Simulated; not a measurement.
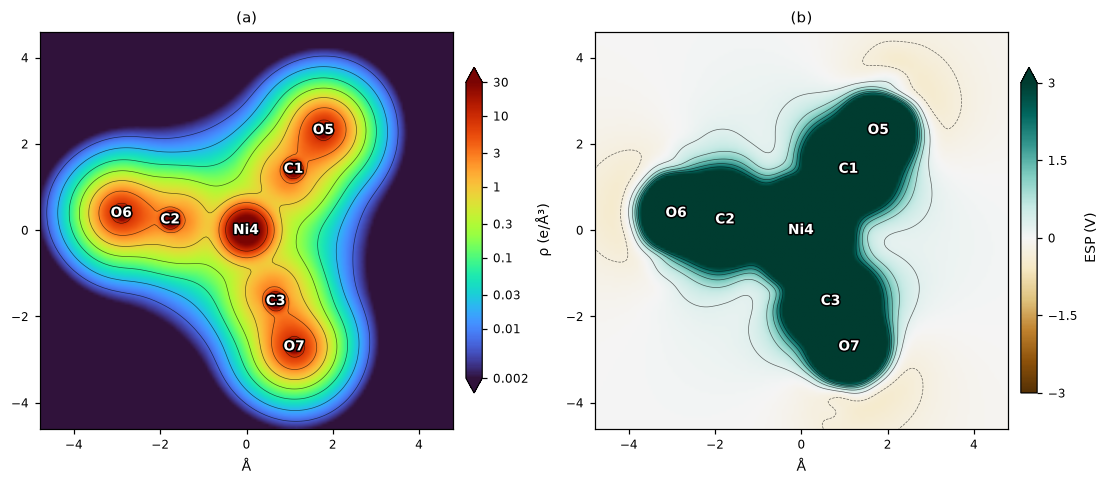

Figure 1: C3NiO3 (SMILES [O+]#[C][Ni-3]([C]#[O+])[C]#[O+]). (a) total electron density; (b) electrostatic potential on the molecular plane.

Geometry: PBE0-D4/def2-SVP.

All numbers below come from isolated molecule in a Gaussian basis; Kohn-Sham density functional theory, functional PBE0.

```xyz
7

C     0.3103   -1.3001    0.4789
C    -1.4312    0.3577   -1.4621
C     0.6273    1.7711    0.3581
Ni   -0.1646    0.2762   -0.2085
O     0.6139   -2.3073    0.9183
O    -2.2407    0.4100   -2.2633
O     1.1334    2.7263    0.7204
```

Q: What do the fields say about this system?

A: The plane passes through C, Ni and O nuclei.
C–O (1.14 Å): the density is about 4 e/Å³ at the midpoint.
C–Ni (1.78 Å): ρ is about 0.97 e/Å³ halfway.
Outside the dense part of the molecule the potential is most negative (−0.5 V) near O5, O6 and O7.

Time and hardware: the run behind this (7 atoms in its input) took 4.2 s of wall time on 2 threads of Intel Xeon 6975P-C (Granite Rapids). The host was shared with other jobs. The program was a development build.
